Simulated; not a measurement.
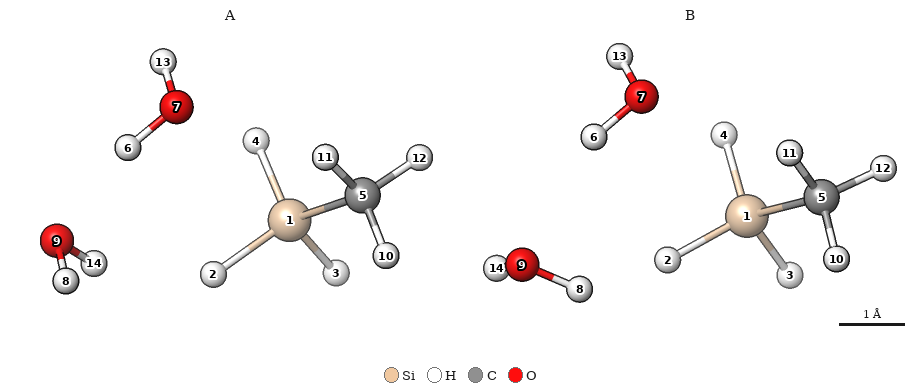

Two geometries of CH10O2Si, drawn at one scale. One is the start of a relaxation, the other its converged end. Style: ball-and-stick. Shown at a tilt.

Method: UKS B3LYP-D4/def2-SVP. (collinear spin; force threshold 0.03 eV/Å; at most 50 steps)

Which one is relaxed?

Structure A is the relaxed one. The run was meant to prepare an end point of a later path (reaction) calculation, from a guessed geometry; whether the relaxed structure still is that end point isn't judged here. Over 18 accepted moves (23 points after the start) the energy falls by 11.9 kJ/mol. Largest force component: 0.78 eV/Å at the start, 0.028 eV/Å at the end. The line search rejected the trial steps at points 5, 8, 11, 17, 20 of the run, counted from 0. The largest move after the best rigid fit is that of H8, 1.02 Å. Largest moves by element: H 1.02 Å, O 0.48 Å, Si 0.09 Å, C 0.07 Å. Some distances before and after: Si1–H2 1.450 → 1.499 Å, H6–O7 0.970 → 0.978 Å.

The B3LYP-D4/def2-SVP relaxation behind this (14 atoms in its input) took 82 s of wall time on 4 threads of Arm Neoverse N1, with a peak memory of 0.32 GiB. The host was shared, and the program was a development build.
